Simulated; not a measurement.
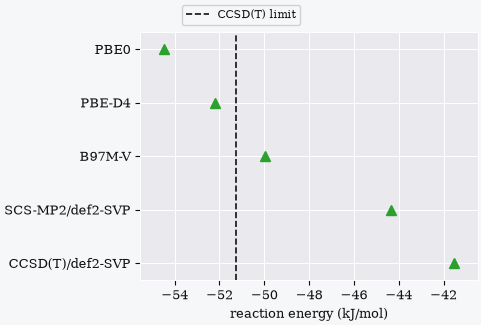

Electronic reaction energy of CH₆Cl₂Si₂ (Cl[SiH2]C[SiH2]Cl) + H₂Se ([SeH2]) → SiH₃SeCl (Cl[SiH2][SeH]) + CH₅ClSi (C[SiH2]Cl) (SMILES in brackets) at several levels (functionals in def2-TZVPP unless a basis is named), isolated molecules at PBE0-D4 triple-zeta geometries, minima by their frequencies, no zero-point or thermal terms. The line is frozen-core CCSD(T) at the basis limit (MP2 extrapolated from triple and quadruple zeta, plus CCSD(T) less MP2 in a smaller set). No dispersion term is added to PBE0. The distance of SCS-MP2/def2-SVP and CCSD(T)/def2-SVP to the limit includes basis error. The limit lies 5.1 kJ/mol from CCSD(T)/def2-TZVPP, so the line itself is uncertain by a part of that.

**What range do the values span, the line included?**

From −54.5 kJ/mol (PBE0) to −41.5 kJ/mol (CCSD(T)/def2-SVP).

**What do zero-point energy and temperature add?**

Zero-point change 8.9 kJ/mol; at 298.15 K and 1 bar the CCSD(T) limit plus thermal terms gives an enthalpy of reaction of −44.1 and a free energy of −49.5 kJ/mol (harmonic PBE0-D4 modes, ideal gas).

Caveats: no scalar relativity up to krypton; outer-core shells are correlated without core-valence functions, which makes the correlated values less sure; one conformer of each flexible molecule.
